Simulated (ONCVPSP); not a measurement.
**Copper: generating and testing an ONCV potential**

Aim: build the potential from the settings below, then test how well it stands in for the atom: other configurations, scattering, ghost states and the plane-wave cutoff that it needs.

The numbers are computed with ONCVPSP 4.0.1.1 (patched build) (PBE, scalar-relativistic, spin-unpolarised reference atom).

### Step 1. The design

Typed settings, in words:

| Quantity | Value |
| --- | --- |
| element | copper (Cu, Z = 29) |
| type | optimised norm-conserving Vanderbilt (ONCV) |
| frozen core | [Ne] |
| valence charge | 19 |
| reference configuration | 3s2 3p6 3d10 4s1 |
| partial waves | 3s+4s: rc 1.00 bohr, ncon 3, nbas 8, qcut 15.9 1/bohr, 2 projectors; 3p: rc 1.10 bohr, ncon 4, nbas 9, qcut 12.1 1/bohr, 3 projectors, debl 2.4 Ha; 3d: rc 1.50 bohr, ncon 4, nbas 8, qcut 12.2 1/bohr, 1 projector |
| local potential | polynomial inside 0.90 bohr (lpopt 4, dvloc0 -1 Ha) |
| core correction | Teter function fitted to the true core (icmod 2), fcfact 0.5 |

The nodes and maxima of the atom's own shells, from an earlier all-electron run, set the scale for the radii.

All-electron outer shells of the reference configuration (PBE, scalar-relativistic, ld1.x):

```tsv
shell	level (eV)	outermost node (bohr)	outermost maximum (bohr)
2p	-916.98	–	0.16
3s	-114.70	0.29	0.61
3p	-72.14	0.26	0.62
3d	-5.04	–	0.60
4s	-4.61	0.89	2.27
4p	-0.70	0.97	3.65
```

### Step 2. Generation

Cu.dat

```
# ATOM AND REFERENCE CONFIGURATION
# atsym  z   nc   nv     iexc    psfile
  Cu 29.00    3    4        4      upf
#
#   n    l    f
    1    0    2.00
    2    0    2.00
    2    1    6.00
    3    0    2.00
    3    1    6.00
    3    2   10.00
    4    0    1.00
#
# PSEUDOPOTENTIAL AND OPTIMIZATION
# lmax
    2
#
#   l,   rc,      ep,       ncon, nbas, qcut
    0    1.00    0.00    3    8   15.90
    1    1.10    0.00    4    9   12.10
    2    1.50    0.00    4    8   12.20
#
# LOCAL POTENTIAL
# lloc, lpopt,  rc(5),   dvloc0
    4    4    0.90   -1.00
#
# VANDERBILT-KLEINMAN-BYLANDER PROJECTORs
# l, nproj, debl
    0    2    3.20
    1    3    2.40
    2    1    4.00
#
# MODEL CORE CHARGE
# icmod, fcfact, rcfact
    2    0.50    0.60
#
# LOG DERIVATIVE ANALYSIS
# epsh1, epsh2, depsh
   -6.00    5.00    0.04
#
# OUTPUT GRID
# rlmax, drl
    6.00    0.01
#
# TEST CONFIGURATIONS
# ncnf
    4
# nvcnf
#   n    l    f
    4
    3    0    2.00
    3    1    6.00
    3    2   10.00
    4    0    0.00
#
    4
    3    0    2.00
    3    1    6.00
    3    2    9.00
    4    0    0.00
#
    4
    3    0    2.00
    3    1    6.00
    3    2    8.00
    4    0    0.00
#
    4
    3    0    2.00
    3    1    6.00
    3    2   10.00
    4    0    0.50
#
```

The run is started by

```console
$ oncvpsp.x < Cu.dat > Cu.out
```

The output, Cu.out (without the consistency checks and plot data):

```text
ONCVPSP  (Optimized Norm-Conservinng Vanderbilt PSeudopotential)
scalar-relativistic version 4.0.1.1, modified

#   n    l    f        energy (Ha)
    1    0    2.00    -3.2527452E+02
    2    0    2.00    -3.9045224E+01
    2    1    6.00    -3.3698282E+01
    3    0    2.00    -4.2152924E+00
    3    1    6.00    -2.6512387E+00
    3    2   10.00    -1.8516466E-01
    4    0    1.00    -1.6941097E-01

Reference configufation results
  iterations    31
  all-electron total energy (Ha)   -1.65484922D+03

Begin loop to  construct optimized pseudo wave functions
and semi-local pseudopoentials for all angular momenta

Calculating optimized projector #   1

 for l=   0

    Fraction of norm inside rc  0.863836
    Optimizing pswf for qcut=  15.91 a_B^-1,  ecut= 126.61 Ha
    Residual kinetic energy error=  1.27D-08 Ha

    Energy error per electron        Cutoff
         Ha          eV             Ha
         0.01000     0.27211       60.06
         0.00100     0.02721       76.30
         0.00010     0.00272       90.06
         0.00001     0.00027      101.44

Calculating optimized projector #   2

 for l=   0

    Fraction of norm inside rc  0.022430
    Optimizing pswf for qcut=  15.91 a_B^-1,  ecut= 126.61 Ha
    Residual kinetic energy error=  1.01D-09 Ha

    Energy error per electron        Cutoff
         Ha          eV             Ha
         0.01000     0.27211       37.56
         0.00100     0.02721       58.83
         0.00010     0.00272       75.84
         0.00001     0.00027       90.14

WARNING wellstate: negative energy specified for n= 4 l=  1
WARNING scattering state with energy  0.25000000
WARNING will be used for the first projector

   Wellstate for l =  1  n =  4
     eigenvalue =   0.2500
     asymptotic potential =   0.7500
     half-point radius =  3.4778

   Wellstate for l =  1  n =  5
     eigenvalue =   2.6500
     asymptotic potential =   3.1500
     half-point radius =  2.6080

Calculating optimized projector #   1

 for l=   1

    Fraction of norm inside rc  0.874945
    Optimizing pswf for qcut=  12.11 a_B^-1,  ecut=  73.29 Ha
    Residual kinetic energy error=  1.43D-07 Ha

    Energy error per electron        Cutoff
         Ha          eV             Ha
         0.01000     0.27211       36.65
         0.00100     0.02721       46.76
         0.00010     0.00272       55.52
         0.00001     0.00027       62.61

Calculating optimized projector #   2

 for l=   1

    Fraction of norm inside rc  0.035137
    Optimizing pswf for qcut=  12.11 a_B^-1,  ecut=  73.29 Ha
    Residual kinetic energy error=  2.69D-08 Ha

    Energy error per electron        Cutoff
         Ha          eV             Ha
         0.01000     0.27211       26.00
         0.00100     0.02721       37.09
         0.00010     0.00272       46.98
         0.00001     0.00027       55.43

Calculating optimized projector #   3

 for l=   1

    Fraction of norm inside rc  0.052686
    Optimizing pswf for qcut=  12.11 a_B^-1,  ecut=  73.29 Ha
    Residual kinetic energy error=  1.10D-07 Ha

    Energy error per electron        Cutoff
         Ha          eV             Ha
         0.01000     0.27211       29.89
         0.00100     0.02721       40.61
         0.00010     0.00272       50.23
         0.00001     0.00027       57.36

Calculating optimized projector #   1

 for l=   2

    Fraction of norm inside rc  0.816690
    Optimizing pswf for qcut=  12.21 a_B^-1,  ecut=  74.51 Ha
    Residual kinetic energy error=  8.84D-06 Ha

    Energy error per electron        Cutoff
         Ha          eV             Ha
         0.01000     0.27211       44.93
         0.00100     0.02721       53.55
         0.00010     0.00272       60.87
         0.00001     0.00027       71.99

Construct Vanderbilt / Kleinmman-Bylander projectors

B matrix Hermiticity error, ll=   0
   1   2    4.3677E-04

  Orthonormal projector coefficients  2.1927E+01 -9.7848E-02

B matrix Hermiticity error, ll=   1
   1   2    3.3203E-04
   1   3   -7.3555E-04
   2   3    9.7386E-05

  Orthonormal projector coefficients  2.8703E+00 -1.1435E+00  5.5902E-01

Model core correction analysis
  based on d2Exc/dn_idn_j

d2excae - all-electron derivatives

   -4.338144D-02   -4.014180D-02   -2.757816D-02   -1.541291D-03
   -4.014198D-02   -3.848482D-02   -2.725529D-02   -1.864240D-03
   -2.757852D-02   -2.725551D-02   -2.460790D-02   -7.274296D-03
   -1.541147D-03   -1.863896D-03   -7.272240D-03   -3.482237D-02

d2excps - pseudofunction derivatives with no core correction

   -4.439040D-02   -4.214622D-02   -2.902139D-02   -1.712968D-03
   -4.214626D-02   -4.066447D-02   -2.820015D-02   -2.079732D-03
   -2.902166D-02   -2.820031D-02   -2.543524D-02   -7.213332D-03
   -1.712835D-03   -2.079406D-03   -7.211275D-03   -3.481878D-02

rms 2nd derivative error    1.134636E-03

amplitude prefactor, scale prefactor
   12.3134    1.1632

d2excps - pseudofunction derivatives with core correction

   -4.298191D-02   -4.016931D-02   -2.895426D-02   -1.624115D-03
   -4.016947D-02   -3.799638D-02   -2.800920D-02   -1.961226D-03
   -2.895452D-02   -2.800933D-02   -2.555671D-02   -7.201606D-03
   -1.623976D-03   -1.960887D-03   -7.199549D-03   -3.481362D-02

rms 2nd derivative error    6.258387E-04

Pseudoatom total energy -191.499315

Diagnostic tests using Vanderbilt-Kleinman-Bylander pseudopotentials
  1 or more projectors used as specified by nproj input data

   l    rcore       rmatch      e in        delta e   norm test  slope test

   0   1.0029254   1.0333764  -4.2152924  -0.0003509   1.0003632   1.0003016
   0   1.0029254   1.0333764  -0.1694110  -0.0000131   0.9997170   1.0000231

   1   1.1036626   1.1371722  -2.6512387   0.0000113   1.0002015   1.0002245
   1   1.1036626   1.1371722   0.2500000   0.0000931   1.0004231   1.0004231
   1   1.1036626   1.1371722   2.6500000   0.0002194   1.0004456   1.0004456

   2   1.5063689   1.5521055  -0.1851647  -0.0000016   0.9999993   1.0000074

 Testing for bound ghosts
   n   l    E NL Schr. Eq   E Basis Diag.   E Cutoff

   1   0       -4.215643       -4.215592    261.64
   2   0       -0.169424        0.271038    261.64

   2   1       -2.651227       -2.651143    411.19

   3   2       -0.185166       -0.182494    113.88

 Testing for highly-localized positive-energy ghosts
       l    <radius>/rc     E Basis Diag.   E Cutoff

Test configuration 0

   n   l     f        eae           eps        diff
   1   0  2.0000 -325.27451999
   2   0  2.0000  -39.04522397
   2   1  6.0000  -33.69828223
   3   0  2.0000   -4.21529237   -4.21564331   -3.51D-04
   3   1  6.0000   -2.65123870   -2.65122737    1.13D-05
   3   2 10.0000   -0.18516466   -0.18516625   -1.58D-06
   4   0  1.0000   -0.16941097   -0.16942411   -1.31D-05

    Total energies and differences
      AE_ref= -1.65484922D+03  AE_tst= -1.65484922D+03  dif=  0.00D+00
      PS_ref= -1.91499315D+02  PS_tst= -1.91499315D+02  dif= -1.51D-11
      PSP excitation error=  1.51D-11

Test configuration 1

   n   l     f        eae           eps        diff
   1   0  2.0000 -325.59186900
   2   0  2.0000  -39.35290449
   2   1  6.0000  -34.00678728
   3   0  2.0000   -4.53200588   -4.53143363    5.72D-04
   3   1  6.0000   -2.96913099   -2.96811908    1.01D-03
   3   2 10.0000   -0.50194273   -0.50208205   -1.39D-04

    Total energies and differences
      AE_ref= -1.65484922D+03  AE_tst= -1.65454971D+03  dif=  3.00D-01
      PS_ref= -1.91499315D+02  PS_tst= -1.91199973D+02  dif=  2.99D-01
      PSP excitation error=  1.71D-04

Test configuration 2

   n   l     f        eae           eps        diff
   1   0  2.0000 -326.21755518
   2   0  2.0000  -39.99094519
   2   1  6.0000  -34.64342349
   3   0  2.0000   -5.15541721   -5.15819634   -2.78D-03
   3   1  6.0000   -3.58743895   -3.58978562   -2.35D-03
   3   2  9.0000   -1.08881248   -1.08980088   -9.88D-04

    Total energies and differences
      AE_ref= -1.65484922D+03  AE_tst= -1.65376575D+03  dif=  1.08D+00
      PS_ref= -1.91499315D+02  PS_tst= -1.90415302D+02  dif=  1.08D+00
      PSP excitation error= -5.44D-04

Test configuration 3

psatom: WARNING lschvkbb convergence error n,l,iter=   3   2   3
ea(ii),et,emin,emax -1.851662E-01 -2.036829E-01 -2.036829E-01 -2.036829E-01
run_config: WARNING for fully non-local PS atom, stg. 1
 WARNING no output for configuration 4

Test configuration 4

   n   l     f        eae           eps        diff
   1   0  2.0000 -325.42463590
   2   0  2.0000  -39.19106666
   2   1  6.0000  -33.84449351
   3   0  2.0000   -4.36527124   -4.36517885    9.24D-05
   3   1  6.0000   -2.80180085   -2.80131332    4.88D-04
   3   2 10.0000   -0.33555824   -0.33561091   -5.27D-05
   4   0  0.5000   -0.29759291   -0.29747361    1.19D-04

    Total energies and differences
      AE_ref= -1.65484922D+03  AE_tst= -1.65473295D+03  dif=  1.16D-01
      PS_ref= -1.91499315D+02  PS_tst= -1.91383112D+02  dif=  1.16D-01
      PSP excitation error=  7.32D-05
```

Run time: 5.1 s. Hardware: 1 thread of Intel Xeon Platinum 8375C at 2.90GHz, shared host.

The projector energies used in the p channel were -2.651, 0.250, 2.650 Ha; the program set a typed value aside.

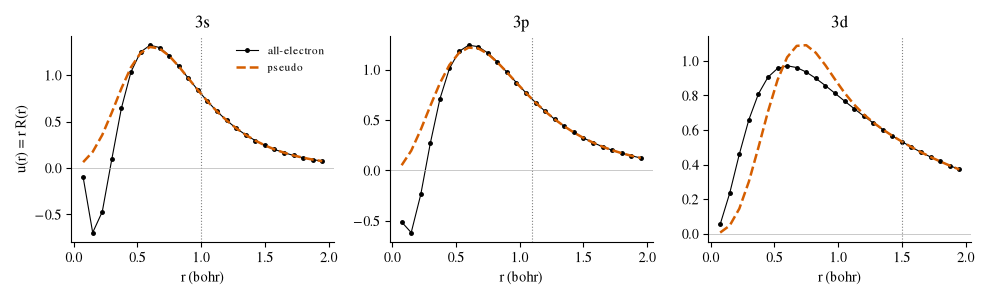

All-electron and pseudo partial waves (3s, 3p, 3d), with the matching radii dotted. The curves join 26 sampled radii, too few to resolve the innermost nodes.

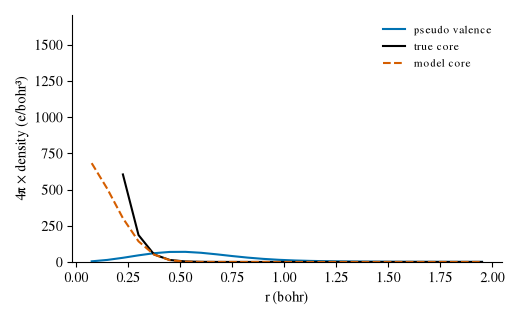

Valence density, true core and model core. The true core is left out near the nucleus, where the program caps it.

### Step 3. Transferability, from the output's test configurations

1 test gave no usable energy difference (3s2 3p6 3d8 4s0).

The tests as a table, with energies relative to 3s2 3p6 3d10 4s1.

| valence configuration | charge | ΔE all-electron (eV) | error AE − PS (meV) |
| --- | --- | --- | --- |
| 3s2 3p6 3d10 4s0 | +1 | 8.150 | +4.7 |
| 3s2 3p6 3d9 4s0 | +2 | 29.483 | -15 |
| 3s2 3p6 3d10 4s0.5 | +0.5 | 3.164 | +2.0 |

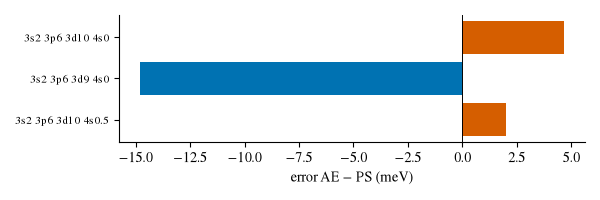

Error of the potential in each test configuration.

### Step 4. Logarithmic derivatives

Taken from the files of the generation run. The phase is arctan(r·R′/R) of the radial function R, unwrapped, with energies in Ha. A pole is an energy at which the radial function vanishes at the test radius. The pseudo phase is shifted by a multiple of π to meet the all-electron one at the reference energy. Levels narrower than the energy grid can be missing from the poles. The last column is the largest difference on the grid between −0.5 and +0.5 Ha.

| channel | radius (bohr) | reference (Ha) | poles AE | poles PS | window around the reference with phases within 0.05 rad (Ha) | largest difference near zero (rad) |
| --- | --- | --- | --- | --- | --- | --- |
| s | 1.01 | -0.17 | -2.20 | -2.20 | the whole range | 0.000 |
| p | 1.12 | -2.65 | -1.32 | -1.32 | the whole range | 0.000 |
| d | 1.52 | -0.19 | 0.28 | 0.29 | below 1.3 | 0.010 |

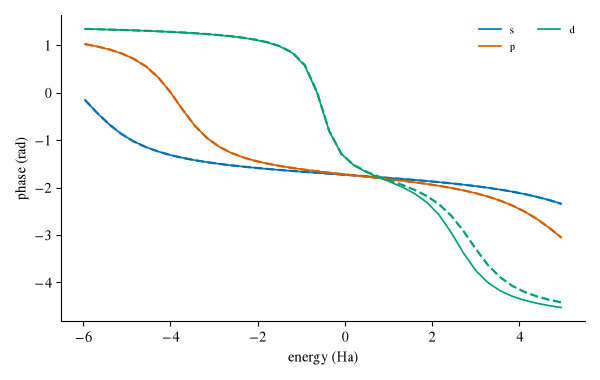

All-electron (solid) and pseudo (dashed) phases against energy.

### Step 5. Convergence and ghost test

Read off the output, the cutoffs (Ha) at which the residual kinetic energy of the hardest occupied pseudo-wave falls to 1 and 0.1 mHa per electron: 76 Ha and 90 Ha.

The program's own ghost test: no bound ghost flagged; no localised positive-energy state flagged.

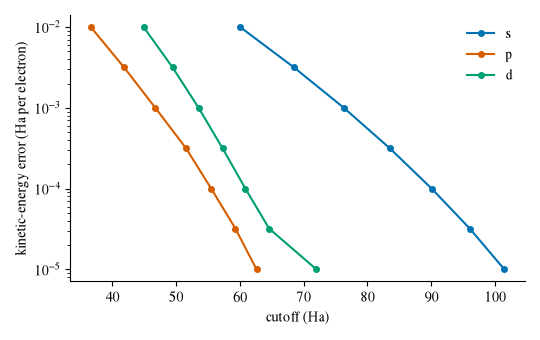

Convergence profile of the first projector's wave in each channel.

### Step 6. Summary of results

| quantity | value |
| --- | --- |
| cutoffs for 1 and 0.1 mHa per electron, occupied waves | 76 Ha and 90 Ha |
| bound ghosts | none found |
| GHOST(+) flags | none at low energy |
| largest test error (AE − PS) | -15 meV, for 3s2 3p6 3d9 4s0 (1 test unsolved) |
| largest phase difference near zero energy, channels read | 0.010 rad |
| rms error of d²Exc/dn², without and with the model core | 1.13 and 0.63 mHa |
| projector energies reset by the program | p: -2.651, 0.250, 2.650 Ha |

**Reading.** By total energies transferability is good where solved: the largest error is 15 meV on 29.5 eV, for 3s2 3p6 3d9 4s0. Of the tests 1 gave no usable energy difference, which is a warning in itself. The potential is very hard: the looser tolerance needs 76 Ha. At the looser tolerance the 3s wave is the slowest; 4s needs 59 Ha. No bound ghost shows below the valence levels. Near zero energy the phases of the channels with partial waves agree within 0.010 rad. All of this concerns the isolated atom, not yet a solid.
